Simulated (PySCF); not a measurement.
C6H11NO: excited-state calculation

C6H11NO, SMILES CC(C)=CCC(N)=O, computed with TDDFT WP04/6-311G**, vertical, gas phase, core orbitals frozen in the response (PySCF 2.14.0).

The geometry comes from this level: GFN2-xTB. It belongs to a series of runs on one base structure; here: WP04/6-311G**; 25 states; conv 1e-07.

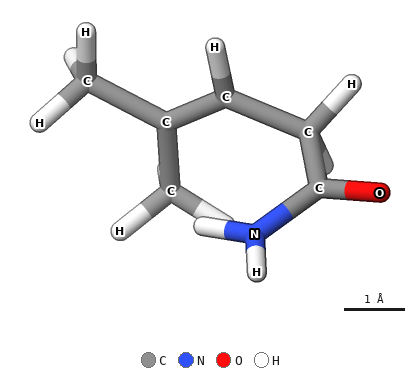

Fig. 1: The structure (stick view, seen at a tilt).

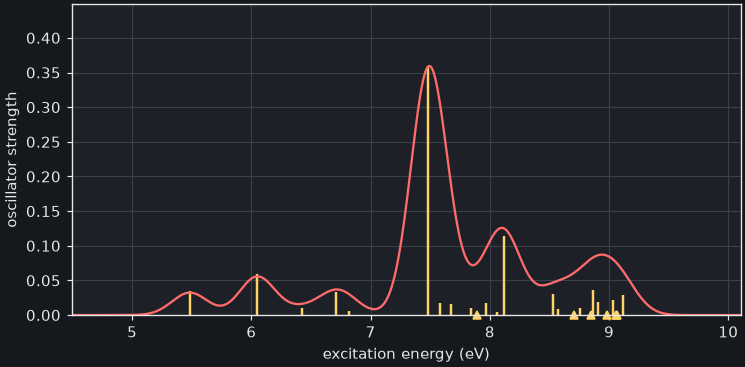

Fig. 2: Computed excitations as sticks (degenerate states added up, dark ones marked on the axis), with a Gaussian envelope of 0.35 eV full width at half maximum, scaled to the tallest. Of the 25 states the lowest lies at 5.48 eV (f = 0.034); the strongest line is at 7.48 eV, or 166 nm (f = 0.359).

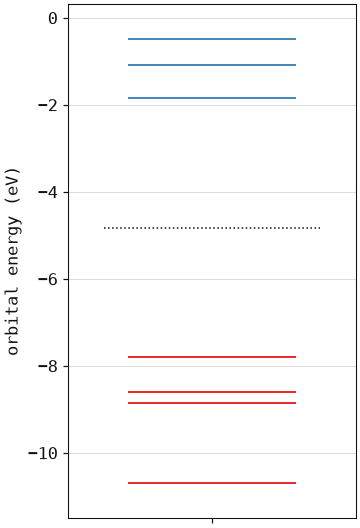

Fig. 3: Orbital energies near the frontier; the dotted line parts filled from empty levels, and levels within 0.02 eV of each other stand side by side. Highest filled −7.81 eV, lowest empty −1.85 eV, 5.96 eV apart.

These pictures come from the run below.

Input file
```
{"job": {"kind": "uv", "xc": "WP04", "basis": "6-311G**", "nstates": 25, "ntriplets": 5, "tda": false, "scf": {"conv": 1e-07}}, "charge": 0, "multiplicity": 1}
C     -0.837842    -1.506437    -0.568406
C     -1.047728    -0.106440    -0.068746
C     -2.344961     0.089621     0.660970
C     -0.200988     0.903155    -0.248236
C      1.115534     0.871855    -0.959063
C      2.310833     0.738320    -0.016030
N      2.092162    -0.077937     1.038675
O      3.373257     1.279914    -0.216272
H     -1.564101    -1.731590    -1.349854
H      0.159146    -1.661750    -0.968822
H     -0.998754    -2.219721     0.240030
H     -2.407090    -0.582390     1.517002
H     -2.450687     1.112479     1.012262
H     -3.182473    -0.140175     0.002871
H     -0.456936     1.869400     0.167911
H      1.257553     1.792401    -1.527202
H      1.172881     0.038045    -1.661398
H      2.822715    -0.205686     1.718145
H      1.177676    -0.453814     1.218700
```

The first line tells a small driver script what to run in PySCF; the rest is the geometry in Å.

Launch command:
```bash
OMP_NUM_THREADS=1 python <driver script> task.json out
```

What the program printed
```
final grid: 148544 points
cycle   1  E = -373.7499918315  dE =  1.023e+00  |g| = 1.278e+00  |ddm| = 3.475e+00
cycle   2  E = -372.5772999964  dE =  1.173e+00  |g| = 2.593e+00  |ddm| = 3.788e+00
cycle   3  E = -373.9867701262  dE = -1.409e+00  |g| = 6.174e-01  |ddm| = 3.344e+00
cycle   4  E = -374.0673754743  dE = -8.061e-02  |g| = 1.661e-01  |ddm| = 5.439e-01
cycle   5  E = -374.0718007130  dE = -4.425e-03  |g| = 7.006e-02  |ddm| = 1.181e-01
cycle   6  E = -374.0728129329  dE = -1.012e-03  |g| = 1.564e-02  |ddm| = 5.384e-02
cycle   7  E = -374.0728686891  dE = -5.576e-05  |g| = 2.871e-03  |ddm| = 1.287e-02
cycle   8  E = -374.0728701455  dE = -1.456e-06  |g| = 1.487e-03  |ddm| = 3.599e-03
cycle   9  E = -374.0728705996  dE = -4.541e-07  |g| = 5.816e-04  |ddm| = 1.336e-03
cycle  10  E = -374.0728706763  dE = -7.662e-08  |g| = 1.680e-04  |ddm| = 4.952e-04
converged SCF energy = -374.0728706763

Static polarisability (au): isotropic 73.982, principal 59.316 63.981 98.648

Singlet excitations
state   eV       nm        f      main configurations
  1   5.4836    226.1   0.03436   H->L 0.64, H->L+1 0.28
  2   6.0499    204.9   0.05886   H->L+1 0.63, H->L 0.22
  3   6.4237    193.0   0.00956   H-1->L 0.66, H-2->L 0.27
  4   6.7124    184.7   0.03280   H-1->L+1 0.37, H-2->L 0.30, H-2->L+1 0.15
  5   6.8171    181.9   0.00649   H->L+2 0.94
  6   7.4846    165.7   0.35939   H-2->L 0.28, H-1->L+1 0.23, H-1->L 0.10
  7   7.5825    163.5   0.01810   H-1->L+2 0.62, H->L+3 0.17, H-2->L+1 0.12
  8   7.6771    161.5   0.01607   H-1->L+2 0.26, H->L+3 0.25, H-2->L+2 0.22
  9   7.8410    158.1   0.01018   H->L+3 0.54, H-2->L+2 0.28, H-2->L+1 0.08
 10   7.8942    157.1   0.00152   H->L+4 0.95
 11   7.9711    155.5   0.01699   H->L+5 0.62, H-2->L+2 0.26
 12   8.0635    153.8   0.00484   H-3->L 0.95
 13   8.1207    152.7   0.11475   H->L+5 0.27, H-2->L+1 0.20, H-2->L+2 0.15
 14   8.5257    145.4   0.03004   H-1->L+3 0.84
 15   8.5704    144.7   0.00844   H->L+6 0.88
 16   8.7092    142.4   0.00430   H-1->L+4 0.78
 17   8.7530    141.6   0.00988   H-2->L+3 0.66, H-1->L+5 0.15
 18   8.8449    140.2   0.00061   H-4->L 0.48, H->L+7 0.19, H-5->L 0.17
 19   8.8648    139.9   0.03582   H->L+7 0.41, H-4->L 0.21, H-1->L+5 0.16
 20   8.9070    139.2   0.01854   H-1->L+5 0.32, H->L+7 0.21, H-2->L+3 0.16
 21   8.9789    138.1   0.00135   H-2->L+5 0.40, H->L+8 0.29, H-2->L+4 0.18
 22   9.0348    137.2   0.02141   H-2->L+4 0.56, H-2->L+5 0.12, H-1->L+5 0.08
 23   9.0566    136.9   0.00154   H-5->L 0.51, H->L+8 0.16, H-4->L 0.15
 24   9.0679    136.7   0.00241   H->L+8 0.37, H-2->L+5 0.28, H-5->L 0.20
 25   9.1150    136.0   0.02856   H-3->L+1 0.81

Triplet excitations (Tamm-Dancoff, eV): 4.2240 5.1776 5.5692 6.0162 6.5503
```

Results in brief

```csv
quantity,value
outcome,converged
total energy,−374.072871 hartree
HOMO,−7.81 eV
LUMO,−1.85 eV
dipole moment,4.35 D
mean polarisability,73.98 a.u.
lowest singlet excitation,5.48 eV
hardware,"1 CPU thread, shared host"
wall time,56 s
peak memory,0.94 GiB
```

Settings chosen away from the usual ones: WP04/6-311G**; 25 states; conv 1e-07.

Hardware used: one thread of Arm Neoverse V2. The machine was shared with other jobs.
